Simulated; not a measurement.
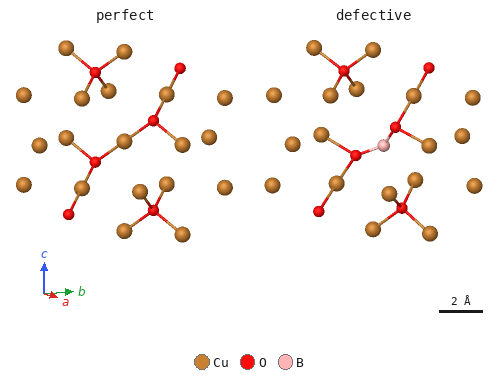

Left: perfect Cu2O. Right: the same region with one point defect, after relaxing the atoms in a supercell of 48 sites. Style: ball-and-stick. Shown: the atoms within 5.4 Å of one point, in a slice 3.4 Å thick across the line of sight, slightly off an axis.

The calculation used DFT, PBEsol, PAW, plane waves. Settings: plane-wave cutoff 420 eV; k-point mesh 1 × 1 × 1; mesh shifted by (0.25, 0.25, 0.25); collinear spin. Fermi-Dirac smearing of 0.01 eV. A uniform background neutralises the charged cell. The axes drawn are those of the host's conventional cell.

**What kind of defect was made?**

A copper atom is replaced by boron.

The charge state of the cell is +2.

**What does the relaxation do around it?**

In the host the Cu atom has 2 O at 1.83 Å; the B atom ends with 2 O at 1.38 to 1.39 Å. Of the host's atoms, an oxygen atom moves furthest from its site, by 0.65 Å. The B atom itself moves 0.72 Å from where it was put. The cell ends without a net magnetic moment.

Limits of the set-up: the periodic images lie only 8.4 Å apart, so the values are limited by the cell's size; the cell is charged, on a uniform background, and energies carry no finite-size correction.

Timing: the PBEsol relaxation behind this (48 atoms in its input) took 10 s of wall time on one NVIDIA GB200 GPU, with 8 threads of Arm Neoverse V2. Launch command: `dft run in.yaml --threads 8 --pin off --max-ram 118750MiB --runs-dir r --events-out ev --progress --plain --backend cuda --devices 0, --max-vram 170GiB`. The machine was shared with other jobs. The program was a development build.
